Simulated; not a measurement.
# Zn₂SnN₂: what the fields show

Input

```
crystal:
  lattice:
    - [3.3760864449, 0.0, 0.0]
    - [-1.6880432225, 2.9237766267, 0.0]
    - [0.0, 0.0, 8.3723799405]
  atoms:
    - { symbol: Zn, position: [0.6666666667, 0.3333333333, 0.2963722245] }
    - { symbol: Zn, position: [0.6666666667, 0.3333333333, 0.7036277755] }
    - { symbol: Sn, position: [0.3333333333, 0.6666666667, 0.0] }
    - { symbol: "N", position: [0.3333333333, 0.6666666667, 0.2625432932] }
    - { symbol: "N", position: [0.3333333333, 0.6666666667, 0.7374567068] }
basis:
  ecutwfc: 420
kpoints:
  mp_grid: { grid: [12, 12, 4] }
  band_path:
    path:
      - [[0.0, 0.0, 0.0], [0.5, 0.0, 0.0], [0.33333333, 0.33333333, 0.0], [0.0, 0.0, 0.0], [0.0, 0.0, 0.5], [0.5, 0.0, 0.5], [0.33333333, 0.33333333, 0.5], [0.0, 0.0, 0.5]]
      - [[0.5, 0.0, 0.5], [0.5, 0.0, 0.0]]
      - [[0.33333333, 0.33333333, 0.5], [0.33333333, 0.33333333, 0.0]]
    npoints: 14
hamiltonian:
  xc: pbe
scf:
  occupations: { method: gaussian, width: 0.1 }
  n_extra_bands: 12
output:
  forces: true
  stress: true
  eigenvalues: true
  populations: true
  dos: { projected: true, de: 0.02, nscf_kmesh: { grid: [15, 15, 5] } }
  bader: true
  write_density: true
  write_potential: true
  elf: true
  volumetric_format: npy
```

Run with:

```sh
dft run input.yaml --threads 1 --pin off --max-ram 2560MiB --backend cpu --events-out ev --progress --plain --runs-dir out
```

Below, planes, directions and counts refer to the conventional cell (a = 3.38 Å, b = 3.38 Å, c = 8.37 Å, α = 90.00°, β = 90.00°, γ = 120.00°).

Space group P-6m2; a generated structure, not necessarily the stable one.

Theory: DFT PBE, scalar-relativistic, plane waves, PAW.

In a PAW calculation such maps are meaningful between the atoms, not at the nuclei.

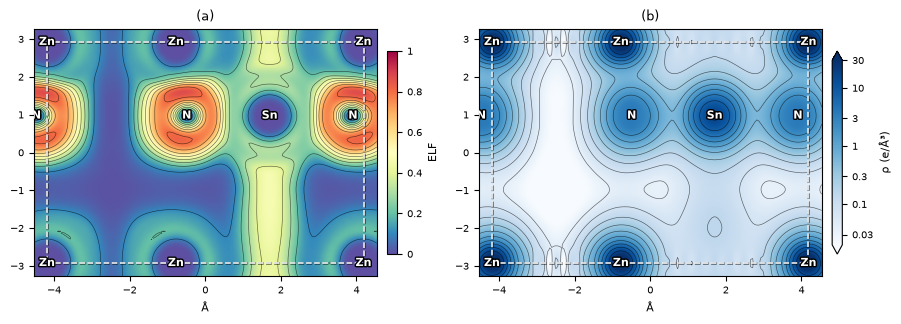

Figure 1. (a) electron localisation function; (b) valence pseudo-density on the (110) plane of the conventional cell.

Q: Describe what can be read from this map.

A:
- The plane passes through Zn, Sn and N nuclei.
- Zn–N (1.97 Å): ρ at the midpoint is about 0.68 e/Å³; the ELF peaks at about 0.85 in the valence shell of N, 0.6 Å from its nucleus, and is about 0.35 at the midpoint.
- Sn–N (2.20 Å): ρ is about 0.57 e/Å³ halfway; the ELF peaks at about 0.75 in the valence shell of N, 0.7 Å from its nucleus, and is about 0.35 at the midpoint.
- Between the atoms the lowest density in this plane is 0.009 e/Å³.

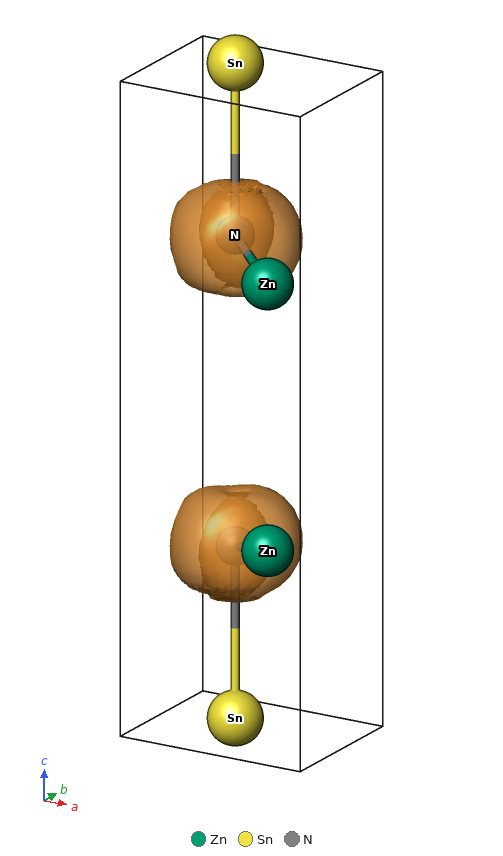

Figure 2. Isosurface of the ELF at 0.75 (orange), seen slightly off an axis. Only the valence region is drawn (cores and ρ < 0.01 e/Å³ removed). Sticks mark near contacts.

Q: What do the ELF domains correspond to?

A: The surface consists of two regions wrapped around N (the valence shell of each), counted in one cell of 5 atoms. Regions shared between cells count once.

Q: Does the calculation give a band gap?

A: It is metallic or semimetallic at this level of theory: no gap opens.

Q: How much charge does the calculation move between the atoms?

A: Electrons move from Zn and Sn towards N. Bader charges: Zn +0.97, Sn +0.70 and N −1.32 e.

Cost: a run of the PBE single point behind this (5 atoms in its input) took 54 s of wall time on one thread of Intel Xeon 6975P-C (Granite Rapids), with a peak memory of 0.57 GiB. The host was shared, and the program was a development build.
